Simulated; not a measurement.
# Wannier-function calculation of LuSb

LuSb (F-43m, 2 atoms in the cell), computed with maximally localised Wannier functions of PBE bands, plane waves, PAW, no spin polarisation.

The structure was built on a prototype by a generator. The geometry comes from this level: r2SCAN. It belongs to a series of runs on one base structure; here: metal d and anion p, disentangled. Figures and captions count atoms from 1; the log counts them from 0 in places.

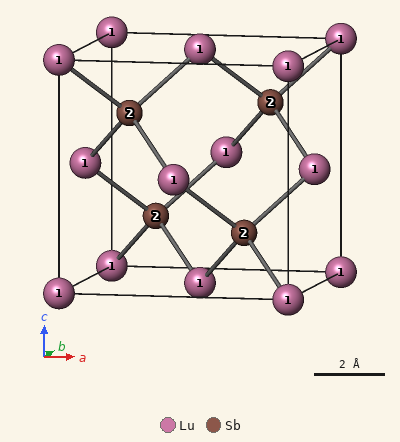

**Figure 1.** The structure (ball-and-stick view of the cell 4 times as large as that of the calculation, set on its symmetry axes, seen slightly off an axis; atoms are numbered from 1 in the order of the input). An atom can appear more than once, as a periodic image. Near neighbours in the periodic cell (some may lie outside the picture): Lu has 4 Sb at 2.95 Å; Sb has 4 Lu at 2.95 Å.

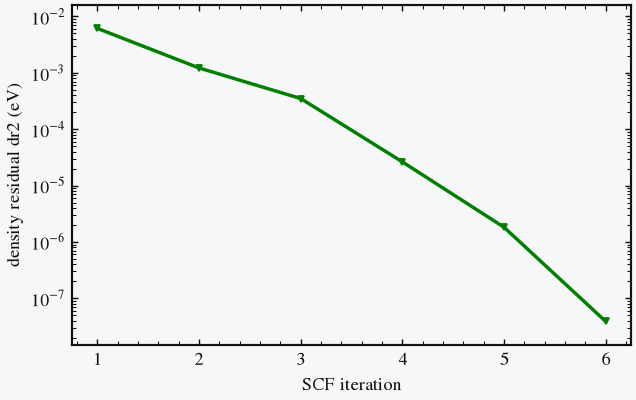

**Figure 2.** Convergence of the self-consistent field: density residual dr2 against the SCF iteration. The residual falls at every step.

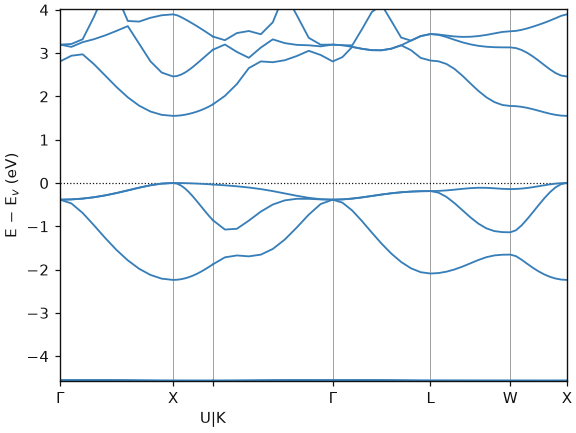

**Figure 3.** Band structure along Γ–X–U|K–Γ–L–W–X, with energies from the valence-band top. There is a gap of 1.55 eV on this path, direct, at X.

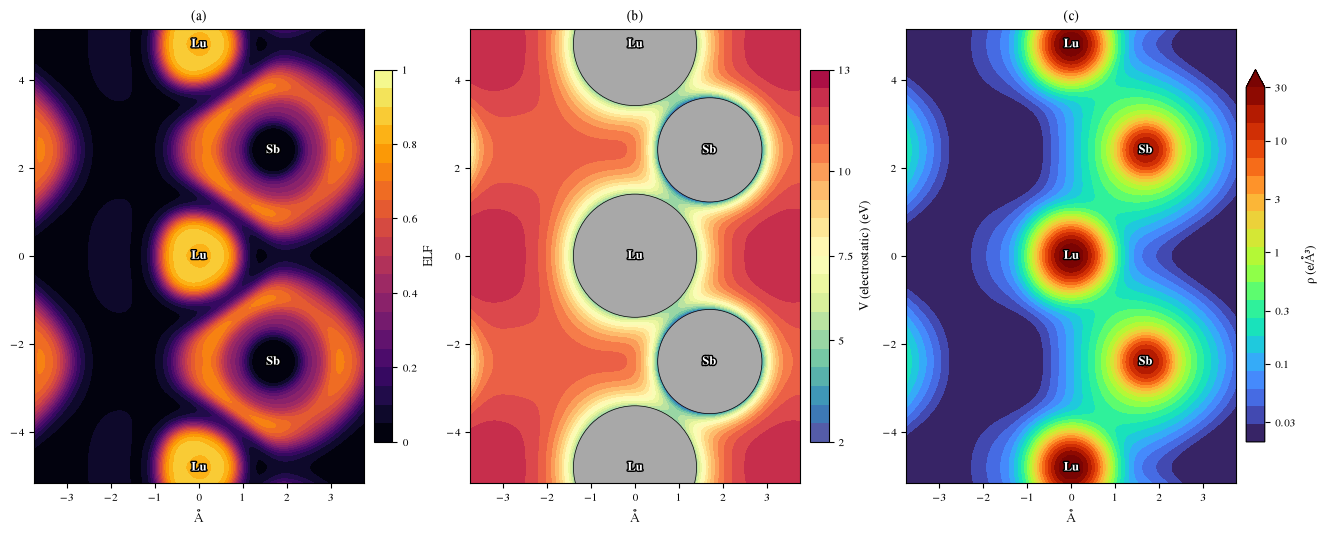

**Figure 4.** (a) electron localisation function; (b) electrostatic potential (local pseudopotential plus Hartree) felt by an electron; (c) valence charge density (pseudo) on the (101) plane of the conventional cell. Grey discs, where drawn, cover atomic cores. The section cuts through Lu and Sb sites. Lu–Sb (2.95 Å): ρ is about 0.3 e/Å³ halfway; the ELF is about 0.60 at the midpoint. Away from the nuclei the density in this plane falls to 0.01 e/Å³ at its lowest. The strong features right at Lu lie inside the PAW spheres (semicore, d or f shells) and say nothing about bonding. Outside the cores the potential energy rises away from the atoms and is highest about 2.9 Å from the nearest atoms; outside the discs it spans about 10 eV, and its zero is arbitrary. In a PAW calculation such maps are meaningful between the atoms, not at the nuclei.

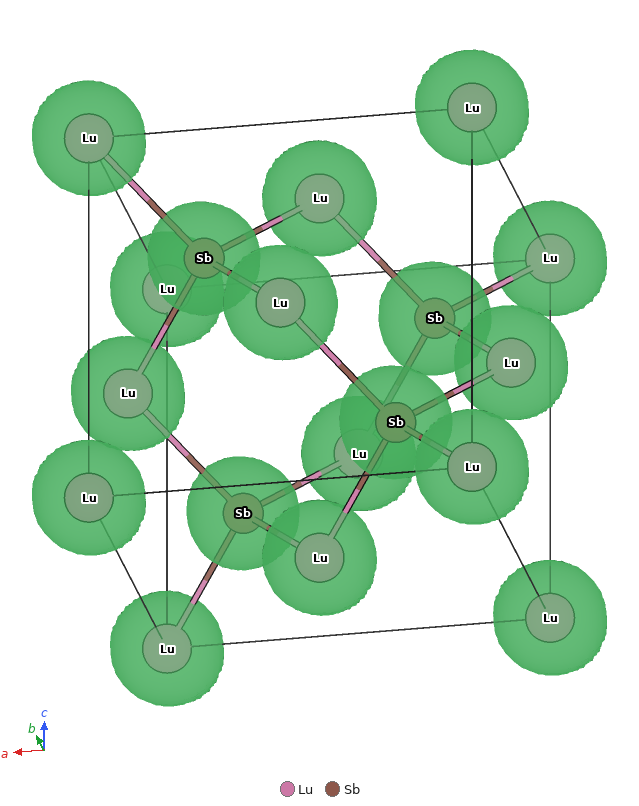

**Figure 5.** Isosurface of the valence pseudo-density at 0.6 e/Å³ (green), seen at an oblique angle. Sticks mark near contacts. The outline is the cell set on symmetry axes. At this value the density breaks into separate islands; it holds about 80 % of the electrons treated as valence (semicore included). It is pinched off along the Lu–Sb (2.95 Å) contacts. On the grid the lowest density along these lines, outside the cores, is 0.29 e/Å³ (Lu–Sb, 2.95 Å).

These pictures come from the run below.

**The input**
```yaml
crystal:
  lattice:
    - [0.0, 3.4020389119, 3.4020389119]
    - [3.4020389119, 0.0, 3.4020389119]
    - [3.4020389119, 3.4020389119, 0.0]
  atoms:
    - { symbol: Lu, position: [0.0, 0.0, 0.0] }
    - { symbol: Sb, position: [0.25, 0.25, 0.25] }
kpoints:
  mp_grid: { grid: [6, 6, 6] }
  band_path:
    path:
      - [[0.0, 0.0, 0.0], [-0.5, -0.5, -1.422853634715e-33], [-0.375, -0.375, 0.25]]
      - [[-0.375, -3.995787982666e-17, 0.375], [0.0, 0.0, 0.0], [-6.60086287001e-18, -6.60086287001e-18, 0.5], [-0.5, -0.25, 0.25], [-0.5, -0.5, -1.422853634715e-33]]
    npoints: 10
hamiltonian:
  xc: pbe
scf:
  occupations: { method: fixed }
  n_extra_bands: 8
output:
  forces: false
  stress: false
  eigenvalues: true
  wannier:
    kmesh: [4, 4, 4]
    projections: [{ species: Lu, l: d, shell: 5 }, { species: Sb, l: p, shell: 5 }]
    minimise: true
    write_hr: true
    conv_tol: 1.0e-08
    max_iter: 3000
    disentanglement: { window: [-3.28, 17.27], frozen_window: [2.72, 9.27] }
  write_density: true
  write_potential: true
  elf: true
  volumetric_format: npy
```

**File wannier.win**
```
! dft wannier90 interface
! projections by site (counted from 0) and shell: 0 5D, 1 5P
! states of the run's bands (counted from 1): 1-30
num_bands = 30
num_wann  = 8
num_iter  = 2000
conv_tol = 1e-8
conv_window = 5
dis_win_min = -3.28
dis_win_max = 17.27
dis_froz_min = 2.72
dis_froz_max = 9.27
dis_num_iter = 10000
guiding_centres = true
write_hr = true

begin unit_cell_cart
Ang
                      0.0             3.4020389119             3.4020389119
             3.4020389119                      0.0             3.4020389119
             3.4020389119             3.4020389119                      0.0
end unit_cell_cart

begin atoms_frac
Lu                       0.0                      0.0                      0.0
Sb                      0.25                     0.25                     0.25
end atoms_frac

mp_grid = 4 4 4
```

Launched with:
```bash
dft run input.yaml --threads 4 --pin off --max-ram 3686MiB --backend cpu --events-out ev --progress --plain --runs-dir out
```

**Log**
```
Lu: projections on atomic orbitals take those of the free atom [Kr 4d10] 4f14 5s2 5p6 5d1 6s2, of charge +0.00 (hamiltonian.pseudopotentials.projection_atoms); the dataset's partial waves leave at most 5.1e-5 of an orbital's norm unspanned inside its sphere
scf.n_extra_bands = 8 over 20 filled bands (N_el = 40.0): the run solves 28 bands
Engine: dft, aarch64-unknown-linux-gnu
Pseudopotentials: kind: paw
Pseudopotential: Lu, paw, valence charge 25, recommended cutoff 420 eV (normal), Lu.paw
Pseudopotential: Sb, paw, valence charge 15, recommended cutoff 420 eV (normal), Sb.paw
Functional definition: PBE
  parameter kappa = 0.804
  parameter beta = 0.06672455060314922
  exchange = pbe_x(kappa = kappa, mu = beta*pi^2/3)
  correlation = pbe_c(beta = beta)
Crystal: 2 atoms, lattice volume = 78.750 Å³
Basis set: ecut = 420 eV, 1471 PW (Γ)
Bands: 28, of which v1, the nominal top of the filled ones, is band 20 counted from 1 (19 counted from 0)
Symmetry: 24 space group operations
Space group: F-43m (ITA 216), of the structure as read, at distance tolerance 4.3e-5 Å
k-points: 16 of 216 (time reversal used)
Non-local potential: Lu, projectors of the file, l = 0: 3, l = 1: 2, l = 2: 2, l = 3: 3
Non-local potential: Sb, projectors of the file, l = 0: 2, l = 1: 2, l = 2: 2, l = 3: 2
PAW form: soft (Blöchl's): semilocal exchange-correlation on the pseudo side does not see the compensation charge
PAW one-centre angular grid: Lu, 590 points (default); XC on 64 Gauss nodes
PAW one-centre angular grid: Sb, 590 points (default); XC on 64 Gauss nodes
Initial density: superposition of atomic densities (neutral atoms: chi_scale 0, normalization atom), corrected by the library's trained network
Initial wavefunctions: pseudopotential atomic-orbital guess
Functional: x = pbe(κ = 0.804, μ = 0.2195149727645171), c = pbe(β = 0.06672455060314922)
SCF iter   1: F=—  HF=-21217.927341 eV  |F-HF|=—  |Δ(HF+E_count)|=         —  Δρ=2.25e-3  dr2=6.14e-3  ethr=1.77e-3  ⟨swp⟩=5.0  Hψ=1831  notcnv=0  defer=85
preconditioner: auto → none  [insulator: Δε(μ)=1.543 eV  Ē_g=18.573 eV  n_scr=14 (ndim 8)  ℏωp=25.8 eV  f_vac=0.171  ε∞_Penn≈2.9]
SCF iter   2: F=—  HF=-21217.926708 eV  |F-HF|=—  |Δ(HF+E_count)|=   6.33e-4  Δρ=1.17e-3  dr2=1.22e-3  ethr=1.53e-5  ⟨swp⟩=4.1  Hψ=1123  notcnv=0  defer=94
SCF iter   3: F=—  HF=-21217.926706 eV  |F-HF|=—  |Δ(HF+E_count)|=   1.98e-6  Δρ=6.63e-4  dr2=3.50e-4  ethr=3.05e-6  ⟨swp⟩=3.1  Hψ=903  notcnv=0  defer=94
SCF iter   4: F=—  HF=-21217.926737 eV  |F-HF|=—  |Δ(HF+E_count)|=   3.16e-5  Δρ=1.75e-4  dr2=2.63e-5  ethr=8.75e-7  ⟨swp⟩=3.1  Hψ=986  notcnv=0  defer=94
SCF iter   5: F=—  HF=-21217.926752 eV  |F-HF|=—  |Δ(HF+E_count)|=   1.44e-5  Δρ=4.83e-5  dr2=1.82e-6  ethr=6.57e-8  ⟨swp⟩=2.8  Hψ=775  notcnv=0  defer=79
SCF iter   6: F=-21217.926754 eV  HF=-21217.926754 eV  |F-HF|=5.38e-8  |Δ(HF+E_count)|=   1.95e-6  Δρ=9.25e-6  dr2=3.88e-8  ethr=2.50e-10  ⟨swp⟩=11.4  Hψ=3252  notcnv=0
SCF 1 converged in 6 iterations: F = -21217.926754 eV  dr2 = 3.88e-8
  greatest PAW one-centre occupation: 0.998 electrons in one spin orbital (limit 2), on the Lu atom at site 0 (counted from 0), in its partial waves of l = 0
NSCF: frozen V_eff on 62 k-points
NSCF: frozen V_eff on 10 k-points
the Wannier pass solved 10 of the 64 points of its mesh, and has the states at the others by symmetry: states obtained by the crystal's operations at points that were solved too leave a residual of 2.26e-13 eV (read by the count's bands and the next), within 6.67e-6 eV
NSCF: frozen V_eff on 10 k-points
the Wannier pass solved 10 of the 64 points of its mesh, and has the states at the others by symmetry: states obtained by the crystal's operations at points that were solved too leave a residual of 2.58e-13 eV (read by the count's bands and the next), within 6.67e-6 eV
SCF converged after 6 iterations
Free energy (F): -21217.926754 eV
Harris-Foulkes:  -21217.926754 eV  (|F-HF|=5.38e-8)
Internal energy: -21217.926754 eV  (E = F + TS)
E sigma→0 (E₀):  -21217.926754 eV
Fermi energy:    6.722093 eV
--- Per-component energies (eV) ---
  E_band       = -352.496877
  E_kinetic    = 623.892137
  E_local      = -10011.630597  (includes V_loc(G=0)·N_el)
  E_nonlocal   = 940.745677
  E_hartree    = 4296.302447
  E_xc         = -355.651224
  E_vxc        = -353.257189  (∫ρ·V_xc dr)
  E_paw        = -11951.349740  (= ΣΔE_a)
  E_vpaw       = -144.856201  (= ΣTr[D̂ρ^β])
  E_aug_tail   = 0.000033  (compensation charges beyond the density's cutoff)
  E_ewald      = -4760.235486
  E_smearing   = -0.000000  (= −TS)
  E_closure    = 0.000000  (closes the sum)
  Σ components = -21217.926754   (vs F -21217.926754, Δ=0.00e0)
--- Band table (eV; the first three rows and the last of 16) ---
  k-point 0: bands = ["-49.1366", "-20.0928", "-20.0928", "-20.0928", "-19.9241", "-19.9241", "-19.6438", "-19.6438", "-19.6438", "-1.4747", "2.1394", "2.1394", "2.1394", "2.1553", "2.1553", "2.1553", "2.1715", "6.3369", "6.3369", "6.3369", "9.5298", "9.9182", "9.9182", "13.4364", "13.4364", "13.4364", "14.0009", "14.0009"]
  k-point 1: bands = ["-49.1365", "-20.0875", "-20.0875", "-20.0694", "-19.9243", "-19.9243", "-19.6727", "-19.6498", "-19.6498", "-1.3166", "2.1398", "2.1405", "2.1405", "2.1535", "2.1535", "2.1553", "2.1720", "5.7539", "6.4000", "6.4000", "9.8084", "9.8084", "10.4101", "11.9669", "13.1693", "13.1693", "13.7414", "14.3563"]
  k-point 2: bands = ["-49.1364", "-20.0763", "-20.0763", "-20.0078", "-19.9245", "-19.9245", "-19.7449", "-19.6623", "-19.6623", "-0.9650", "2.1418", "2.1418", "2.1423", "2.1510", "2.1510", "2.1555", "2.1689", "4.9571", "6.5008", "6.5008", "9.8724", "9.8724", "10.2000", "11.4890", "12.1439", "12.1439", "14.2539", "15.4314"]
  k-point 15: bands = ["-49.1363", "-20.0481", "-20.0414", "-19.9419", "-19.9401", "-19.9246", "-19.7989", "-19.7035", "-19.6960", "-0.5100", "2.1345", "2.1442", "2.1477", "2.1492", "2.1497", "2.1516", "2.1621", "4.8235", "5.9412", "6.6132", "8.4474", "9.7011", "10.3058", "10.8625", "11.4682", "14.5490", "14.5929", "15.6976"]
Wannier search: line search 1 of at most 3000: gauge-dependent spread (as the search counts it) 5.0385717 Å², largest recent change 1.6e0 Å² and fall left 1.1e-2 Å² against conv_tol 1.0e-8 Å², 0 stops escaped
```

**File rho_z.tsv**
```
# z_ang	rho[e/angstrom^3]
# format = dft-planar-average/11
# lattice	0.000000000	3.402038912	3.402038912
# lattice	3.402038912	0.000000000	3.402038912
# lattice	3.402038912	3.402038912	0.000000000
# sites	2
# site	71	0.000000000	0.000000000	0.000000000
# site	51	1.701019456	1.701019456	1.701019456
0.000000	1.493862e0
0.133645	1.430052e0
0.267289	1.237875e0
0.400934	1.003331e0
0.534579	8.104696e-1
0.668224	7.072217e-1
0.801868	6.975747e-1
0.935513	7.487502e-1
1.069158	8.065375e-1
1.202802	8.185400e-1
1.336447	7.587397e-1
1.470092	6.383228e-1
1.603737	4.935756e-1
1.737381	3.612907e-1
1.871026	2.613822e-1
2.004671	1.950128e-1
2.138315	1.530467e-1
2.271960	1.254557e-1
2.405605	1.056561e-1
2.539249	9.044234e-2
2.672894	7.852656e-2
2.806539	6.923234e-2
2.940184	6.214105e-2
3.073828	5.714887e-2
3.207473	5.443918e-2
3.341118	5.478042e-2
3.474762	5.964371e-2
3.608407	7.172858e-2
3.742052	9.690566e-2
3.875697	1.456979e-1
4.009341	2.329921e-1
4.142986	3.759043e-1
4.276631	5.868763e-1
4.410275	8.594940e-1
4.543920	1.152671e0
4.677565	1.390509e0
```

**File wannier.spreads.toml**
```
omega_i_ang2 = 18.400182023132714
omega_d_ang2 = 0.03908403948344461
omega_od_ang2 = 3.7001711974713727
omega_total_ang2 = 22.139437260087533
least_projectability = 0.3854932735280676
b_vectors_match_mmn = true
n_iter = 50
converged = true
rejected_fitted_steps = 1
dis_converged = true
dis_n_iter = 226
dis_n_moved = 0
dis_level_miss = 0.006822308146451806

[[wannier]]
r = [0.3142248870587426, 0.023157507350512224, 0.02315209089348989]
spread = 2.5137403410965673

[[wannier]]
r = [0.23754979010632296, -0.21742883524320716, -0.21749138185068356]
spread = 2.5817838257513355

[[wannier]]
r = [0.23764229512036097, 0.21429002699068117, 0.21430730911130388]
spread = 2.583196946002297

[[wannier]]
r = [-0.40709939593588473, 0.22753925515660348, 0.22758813080038648]
spread = 2.656693855978187

[[wannier]]
r = [-0.4123614179993038, -0.26288698017354273, -0.26289087417457246]
spread = 2.6601490543191644

[[wannier]]
r = [1.8916181779539818, 2.0255561945916085, 1.5331739744192914]
spread = 3.043514029781683

[[wannier]]
r = [1.8916088527315955, 1.5331794085991335, 2.025564333490822]
spread = 3.0435165634959382

[[wannier]]
r = [1.3622170495387476, 1.5409604486121975, 1.5409622193155184]
spread = 3.0568426436622955

[[curvature_check]]
after_line_search = 9
omega_tilde_before_ang2 = 5.012923621468013
krylov_steps = 87
lowest_ritz_value_ang2 = -0.5738293092216612
residual_ang2 = 9.261623972098103e-19
settled = true
first_negative_step = 2
curvature_along_ang2 = -0.7726896994494892
angle_rad = 1.5707963267948966
omega_tilde_after_ang2 = 4.456522097337933
outcome = "escaped"

[[curvature_check]]
after_line_search = 50
omega_tilde_before_ang2 = 3.739255236954817
krylov_steps = 36
lowest_ritz_value_ang2 = 0.017448085238595278
residual_ang2 = 1.2184189504092342e-10
settled = true
outcome = "no-negative-curvature"
```

**Key numbers**

- outcome: converged
- space group (tolerance 0.01 Å): F-43m (216)
- electrons treated: 40
- free energy: −21217.9268 eV
- total spread of the Wannier functions: 22.139 Å²
- Fermi energy: 6.722 eV
- gap on the k-point mesh: 1.55 eV
- hardware: 4 threads of Arm Neoverse V2, 24 GiB of memory available, shared host
- wall time: 4.7 s (CPU time 16 s)
- peak memory: 0.38 GiB

Spin-orbit coupling is left out, which matters for Sb.
